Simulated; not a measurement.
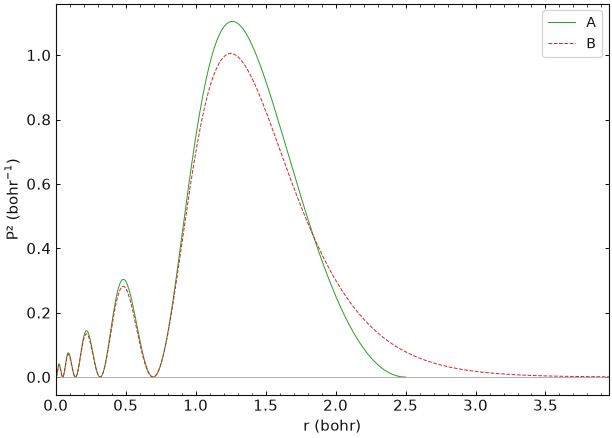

The dubnium ion Db⁺ in [Rn] 5f14 6d2 7s2 (high spin) was computed in two surroundings: the hard spherical wall at 2.5 bohr; the hard spherical wall at 8 bohr. Theory: scalar-relativistic Kohn-Sham, PBE, spin-polarised, spherical densities, finite nucleus (computed with the in-house radial solver).

The plot shows P² of the 6p up orbital in both runs (large components where relativistic).

Q: Which curve belongs to which run?

Answer: A is the hard spherical wall at 2.5 bohr (⟨r⟩ = 1.33 bohr, eigenvalue −20.7 eV); B is the hard spherical wall at 8 bohr (⟨r⟩ = 1.41 bohr, eigenvalue −45.9 eV). The tighter surroundings squeeze the orbital.

Of two timed runs behind this, the shorter took 0.45 s of wall time and the longer 0.47 s, on one thread (processor not recorded).
